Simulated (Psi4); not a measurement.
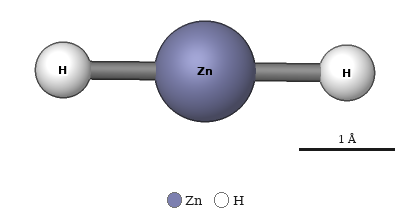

Figure 1. The structure (ball-and-stick view, seen at a tilt). Sticks mark near contacts. Bond lengths as drawn: H–Zn 1.50 Å.

**Run report: ZnH$_{2}$, single-point calculation**

- system: ZnH$_{2}$, SMILES [H][Zn][H]
- method: wB97M-V/def2-TZVP, RKS (Psi4 1.11)

The geometry comes from this level: GFN2-xTB.

### Input file (h2zn.py)
```python
import psi4

psi4.set_memory(1600000000)
psi4.set_num_threads(1)
psi4.core.set_output_file('output.dat', False)

mol = psi4.geometry("""
0 1
Zn     0.000210     0.000120    -0.000080
H     -0.018120    -0.022340     1.498900
H      0.017920     0.022220    -1.498820
symmetry c1
""")

psi4.set_options({
    'basis': 'def2-TZVP',
    'puream': True,
    'scf_type': 'pk',
    'dft_radial_points': 99,
    'dft_spherical_points': 590,
})

energy_value = psi4.energy("wb97m-v", molecule=mol)
print(f'total energy {energy_value:.8f} hartree = {energy_value * 27.211386:.5f} eV')
```

Launch command:
```bash
python h2zn.py
```

### The program's output
```
=> Loading Basis Set <=

    Name: DEF2-TZVP
    Role: ORBITAL
    Keyword: BASIS

         ---------------------------------------------------------
                                   SCF
                              RKS Reference
                        1 Threads,   1525 MiB Core
         ---------------------------------------------------------

  ==> Geometry <==

    Molecular point group: c1
    Full point group: Cs

    Geometry (in Angstrom), charge = 0, multiplicity = 1:

       Center              X                  Y                   Z               Mass
    ------------   -----------------  -----------------  -----------------  -----------------
         ZN          -0.000010956833    -0.000003667973    -0.000000000000    63.929142010000
         H            0.027095053414     1.499011590491    -0.000000000000     1.007825032230
         H           -0.026400031037    -1.498778920792     0.000000000000     1.007825032230

  Running in c1 symmetry.

  Rotational constants: A = 67968048.17739  B =      3.72135  C =      3.72135 [cm^-1]
  Rotational constants: A = 2037630822856.24170  B = 111563.26498  C = 111563.25887 [MHz]
  Nuclear repulsion =   21.355811379207459

  Charge       = 0
  Multiplicity = 1
  Electrons    = 32
  Nalpha       = 16
  Nbeta        = 16

  ==> Algorithm <==

  SCF Algorithm Type is PK.
  DIIS enabled.
  MOM disabled.
  Fractional occupation disabled.
  Guess Type is SAD.
  Energy threshold   = 1.00e-06
  Density threshold  = 1.00e-06
  Integral threshold = 1.00e-12

  ==> Primary Basis <==

  Basis Set: DEF2-TZVP
    Blend: DEF2-TZVP
    Number of shells: 24
    Number of basis functions: 60
    Number of Cartesian functions: 67
    Spherical Harmonics?: true
    Max angular momentum: 3

  ==> DFT Potential <==

   => LibXC <=

    Version 7.1.2

   => Composite Functional: WB97M-V <=

    wB97M-V Hyb-GGA Exchange-Correlation Functional

    Deriv               =              1
    GGA                 =           TRUE
    Meta                =           TRUE

    Exchange Hybrid     =           TRUE
    MP2 Hybrid          =          FALSE

   => Exchange-Correlation Functionals <=

    1.0000   wB97M-V exchange-correlation functional

   => Exact (HF) Exchange <=

    0.8500            HF,LR [omega = 0.3000]
    0.1500               HF

   => LibXC Density Thresholds  <==

    XC_HYB_MGGA_XC_WB97M_V:  1.00E-13

   => VV10 Non-Local Parameters <=

    VV10 B              =     6.0000E+00
    VV10 C              =     1.0000E-02

   => Molecular Quadrature <=

    Radial Scheme          =       TREUTLER
    Pruning Scheme         =           NONE
    Nuclear Scheme         =       TREUTLER

    Blocking Scheme        =         OCTREE
    BS radius alpha        =              1
    Pruning alpha          =              1
    Radial Points          =             99
    Spherical Points       =            590
    Total Points           =         167638
    Total Blocks           =           1305
    Max Points             =            256
    Max Functions          =             60
    Weights Tolerance      =       1.00E-15

  ==> Integral Setup <==

  Using in-core PK algorithm.
   Calculation information:
      Number of atoms:                   3
      Number of AO shells:              24
      Number of primitives:             49
      Number of atomic orbitals:        67
      Number of basis functions:        60

      Integral cutoff                 1.00e-12
      Number of threads:                 1

  Performing in-core PK
  Using 5026095 doubles for integral storage.
  We computed 45135 shell quartets total.
  Whereas there are 45150 unique shell quartets.

  Computing range-separated integrals for PK
  We computed 45135 wK shell quartets total.
  Whereas there are 45150 wK unique shell quartets.

  ==> DiskJK: Disk-Based J/K Matrices <==

    J tasked:                  Yes
    K tasked:                  Yes
    wK tasked:                 Yes
    Omega:               3.000E-01
    Memory [MiB]:              517
    Schwarz Cutoff:          1E-12

  Cached 100.0% of DFT collocation blocks in 0.612 [GiB].

  Minimum eigenvalue in the overlap matrix is 1.3830327654E-02.
  Reciprocal condition number of the overlap matrix is 3.3255122784E-03.
    Using symmetric orthogonalization.

  ==> Pre-Iterations <==

  SCF Guess: Superposition of Atomic Densities via on-the-fly atomic UHF (no occupation information).

   -------------------------
    Irrep   Nso     Nmo
   -------------------------
     A         60      60
   -------------------------
    Total      60      60
   -------------------------

  ==> Iterations <==

                        Total Energy        Delta E     RMS |[F,P]|

   @RKS iter SAD: -1777.10749677540548   -1.77711e+03   0.00000e+00
   @RKS iter   1: -1777.98290110906123   -8.75404e-01   6.76817e-02 DIIS/ADIIS
   @RKS iter   2: -1736.12807598650761    4.18548e+01   1.48330e-01 ADIIS
   @RKS iter   3: -1778.53789649901501   -4.24098e+01   6.56613e-02 DIIS/ADIIS
   @RKS iter   4: -1780.43117154607353   -1.89328e+00   6.48253e-03 DIIS/ADIIS
   @RKS iter   5: -1780.45296700882045   -2.17955e-02   1.10170e-03 DIIS/ADIIS
   @RKS iter   6: -1780.45381364193395   -8.46633e-04   3.15111e-04 DIIS/ADIIS
   @RKS iter   7: -1780.45387491873726   -6.12768e-05   1.74110e-05 DIIS
   @RKS iter   8: -1780.45387529406162   -3.75324e-07   4.29395e-06 DIIS
   @RKS iter   9: -1780.45387531683423   -2.27726e-08   1.43776e-07 DIIS
  Energy and wave function converged.

  ==> Post-Iterations <==

   Electrons on quadrature grid:
      Ntotal   =   31.9999999790 ; deviation = -2.099e-08

    Orbital Energies [Eh]
    ---------------------

    Doubly Occupied:

       1A   -347.845265     2A    -42.506143     3A    -37.377025
       4A    -37.377025     5A    -37.374324     6A     -5.014379
       7A     -3.373772     8A     -3.373772     9A     -3.368955
      10A     -0.644908    11A     -0.626891    12A     -0.626891
      13A     -0.623526    14A     -0.623526    15A     -0.447672
      16A     -0.378594

    Virtual:

      17A      0.026011    18A      0.026011    19A      0.091596
      20A      0.118171    21A      0.173306    22A      0.252250
      23A      0.252250    24A      0.292231    25A      0.292231
      26A      0.308115    27A      0.308115    28A      0.381644
      29A      0.385470    30A      0.588120    31A      0.679744
      32A      1.225152    33A      1.225152    34A      1.271289
      35A      1.271289    36A      1.394087    37A      1.580771
      38A      1.580771    39A      1.712451    40A      1.842745
      41A      1.842746    42A      2.413310    43A      2.423425
      44A      2.423426    45A      2.426416    46A      2.974258
      47A      3.004163    48A      3.788031    49A      4.902525
      50A      4.902525    51A      4.937754    52A      4.937754
      53A      5.202112    54A      6.633656    55A      6.633656
      56A      6.638982    57A      6.638982    58A      6.648971
      59A      6.648971    60A      6.749697

    Final Occupation by Irrep:
              A
    DOCC [    16 ]
    NA   [    16 ]
    NB   [    16 ]

  @RKS Final Energy: -1780.45387531683423

   => Energetics <=

    Nuclear Repulsion Energy =             21.3558113792074593
    One-Electron Energy =               -2525.3316676445024314
    Two-Electron Energy =                 780.3041628848270648
    DFT Exchange-Correlation Energy =     -56.9177033417003031
    Empirical Dispersion Energy =           0.0000000000000000
    VV10 Nonlocal Energy =                  0.1355214053339052
    Total Energy =                      -1780.4538753168342282

Computation Completed

Properties will be evaluated at   0.000000,   0.000000,   0.000000 [a0]

Properties computed using the SCF density matrix

 Multipole Moments:

 ------------------------------------------------------------------------------------
     Multipole            Electronic (a.u.)      Nuclear  (a.u.)        Total (a.u.)
 ------------------------------------------------------------------------------------

 L = 1.  Multiply by 2.5417464519 to convert [e a0] to [Debye]
 Dipole X            :         -0.0010941            0.0006922           -0.0004019
 Dipole Y            :         -0.0004156            0.0002317           -0.0001838
 Dipole Z            :         -0.0000000            0.0000000           -0.0000000
 Magnitude           :                                                    0.0004419

 ------------------------------------------------------------------------------------

	total time  =         13 seconds =       0.22 minutes
```

### Standard output
```
total energy -1780.45387532 hartree = -48448.61766 eV
```

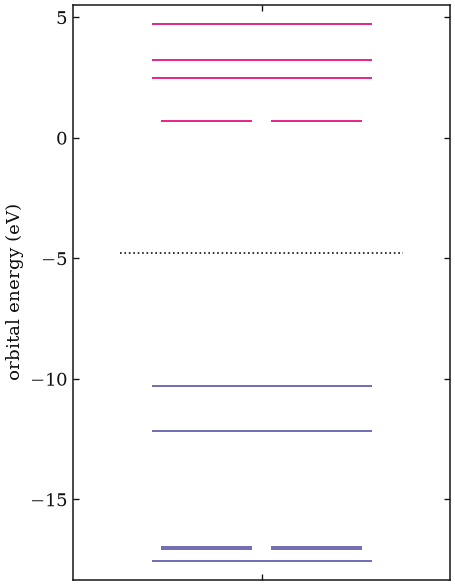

Figure 2. Orbital energies near the frontier; the dotted line parts filled from empty levels, and levels within 0.02 eV of each other stand side by side. Highest filled −10.30 eV, lowest empty 0.71 eV, 11.01 eV apart.

### Results in brief

| quantity | value |
| --- | --- |
| outcome | converged |
| total energy | −1780.453875 hartree |
| basis functions | 60 |
| HOMO | −10.30 eV |
| LUMO | 0.71 eV |
| dipole moment | 0.00 D |
| hardware | 1 thread of Intel Xeon (Granite Rapids), 16 GiB of memory available, shared host |
| wall time | 14 s |
| peak memory | 0.91 GiB |
